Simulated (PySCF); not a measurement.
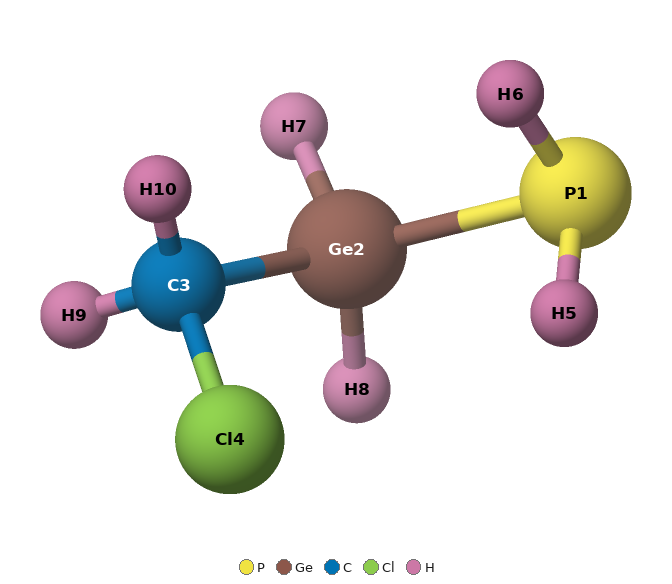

Geometry: a distorted geometry made from a computed GFN2-xTB structure, not a minimum. Electric field gradients from the ground-state density, B3LYP/pcJ-1 (pcSseg-1 on Ge) (PySCF 2.14.0), non-relativistic apart from any core potentials.

Give the largest field-gradient component, the quadrupole coupling constant and the asymmetry for 73Ge at Ge2 (Q = −196 mb), 35Cl at Cl4 (Q = −81.7 mb), 2H at H5 (Q = 2.86 mb), 2H at H6 (Q = 2.86 mb), 2H at H7 (Q = 2.86 mb), 2H at H8 (Q = 2.86 mb).

```json
{"atom": "Ge2", "V_zz (a.u.)": "0.534", "e²qQ/h (MHz)": "−24.6", "η": "0.82"}
{"atom": "Cl4", "V_zz (a.u.)": "3.956", "e²qQ/h (MHz)": "−75.9", "η": "0.02"}
{"atom": "H5", "V_zz (a.u.)": "0.203", "e²qQ/h (MHz)": "0.137", "η": "0.07"}
{"atom": "H6", "V_zz (a.u.)": "0.204", "e²qQ/h (MHz)": "0.137", "η": "0.06"}
{"atom": "H7", "V_zz (a.u.)": "0.149", "e²qQ/h (MHz)": "0.100", "η": "0.02"}
{"atom": "H8", "V_zz (a.u.)": "0.154", "e²qQ/h (MHz)": "0.103", "η": "0.02"}
```

The PySCF run behind this (10 atoms in its input) took 43 s of wall time on one thread (processor not recorded).
